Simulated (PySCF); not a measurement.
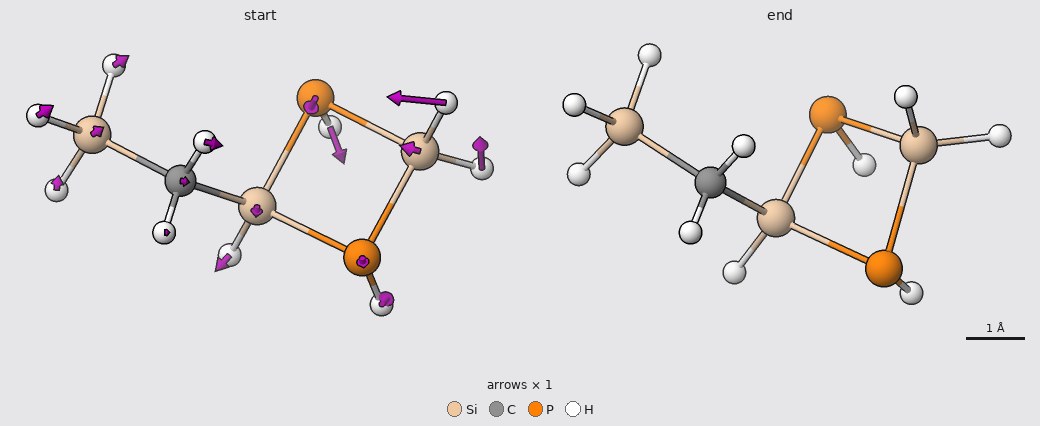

The structure of CH₁₀P₂Si₃ before (left) and after (right) a relaxation, at one scale. The purple arrows give the displacements, at their true length.

The picture is a ball-and-stick view, seen at a tilt.

The start comes from GFN2-xTB.

These are results of PySCF 2.14.0, density-fitted response routines, PBE0-D3(BJ)/def2-SVP geometry optimisation, gas phase, not measurements. 

**Describe what moved and what it gained.**

The largest move after the best rigid fit is that of an H atom, 1.08 Å. Largest moves by element: H 1.08 Å, P 0.56 Å, Si 0.41 Å, C 0.19 Å. Near-neighbour distances that change, for instance: H–P 1.382 → 1.434 Å, H–Si 1.461 → 1.493 Å, P–Si 2.262 → 2.286 Å, C–Si 1.893 → 1.877 Å. Bond angles that change, for instance: Si–P–Si 82.7° → 76.5°, Si–P–H 95.5° → 90.1°, Si–P–H 95.0° → 90.4°. Among other motions, torsion angles change about P–Si by about 25°, P–Si by about 25°, P–Si by about 25°. After 12 geometry steps the energy has fallen by 0.230 eV. Largest force component: 1.1 eV/Å at the start, 0.01 eV/Å at the end. The run took about 2.3 core-minutes on a shared host.
